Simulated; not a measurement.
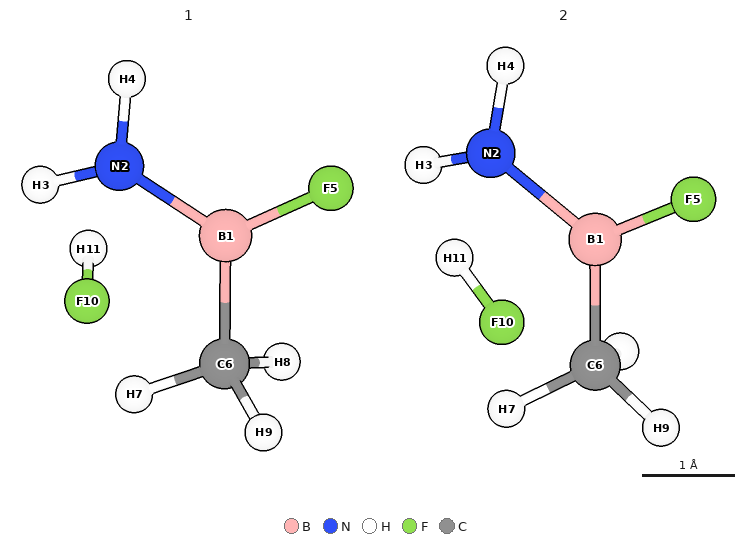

Two geometries of CH$_{6}$BF$_{2}$N, drawn at one scale. One is the start of a relaxation, the other its converged end. The picture is a ball-and-stick view, seen from a free direction.

All numbers below come from an electronic-structure code, RHF/6-31G*. Settings: no spin polarisation; force threshold 0.03 eV/Å; at most 50 steps.

### Which geometry has the lower energy?

Structure 1 is the relaxed one. The run was meant to prepare an end point of a later path (reaction) calculation, from a guessed geometry; whether the relaxed structure still is that end point isn't judged here. The energy falls by 19.6 kJ/mol in 17 accepted moves (19 points after the start). Largest force component: 2 eV/Å at the start, 0.029 eV/Å at the end. The line search rejected the trial steps at points 4, 15 of the run, counted from 0. The forces were under the threshold at step 12 (counted from 0), but the run went on from there. The atom that moves furthest after the best rigid fit is F10 (0.65 Å). By element the largest moves are F 0.65 Å, H 0.47 Å, B 0.20 Å, N 0.20 Å, C 0.14 Å. Near-neighbour distances that change, for instance: B1–N2 1.485 → 1.418 Å, C6–H9 1.084 → 1.088 Å. Among other motions, groups turn about B1–C6 by about 35°.

Limits of the set-up: the start holds two separate molecules, 2.3 Å apart at their closest, whose relative position is a soft coordinate and is computed without a dispersion correction; Hartree-Fock leaves out electron correlation.

Run time: the run behind this (11 atoms in its input) needed 25 s (wall time) on 2 threads of Intel Xeon Platinum 8223CL (Skylake/Cascade Lake), with a peak memory of 0.18 GiB. Command: `dft run input.yaml --threads 2 --pin off --max-ram 3072MiB --backend cpu --events-out ev --progress --plain --runs-dir out`. The host was shared with other jobs. The program was a development build.
